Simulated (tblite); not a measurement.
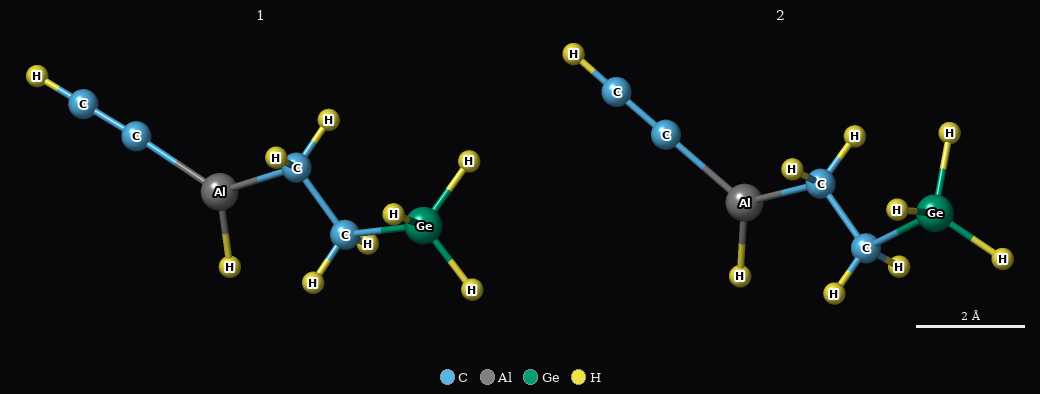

Two geometries of C4H9AlGe, drawn at one scale. One is the start of a relaxation, the other its converged end. A ball-and-stick model, seen at a tilt.

All numbers below come from tblite, GFN2-xTB geometry optimisation, gas phase. 

> Which geometry has the lower energy?

Structure 1 is the relaxed one. After 101 geometry steps the energy has fallen by 7.77 kcal/mol. The largest move after the best rigid fit is that of an H atom, 0.91 Å. Largest moves by element: H 0.91 Å, C 0.50 Å, Al 0.38 Å, Ge 0.29 Å. Some distances before and after: Ge–H 1.579 → 1.497 Å, Ge–H 1.547 → 1.497 Å, C–C 1.503 → 1.543 Å, C–H 1.125 → 1.099 Å. Among the angles between lasting bonds that change: C–Al–C 117.5° → 129.6°, Al–C–C 113.8° → 103.8°, C–Al–H 121.7° → 113.1°. Among other motions, groups turn about C–Ge by about 20°.

The GFN2-xTB geometry optimisation behind this (15 atoms in its input) took 0.71 s (wall time) on one thread of Intel Xeon Platinum 8488C, with a peak memory of 0.18 GiB. The host was shared with other jobs, which can slow a run.
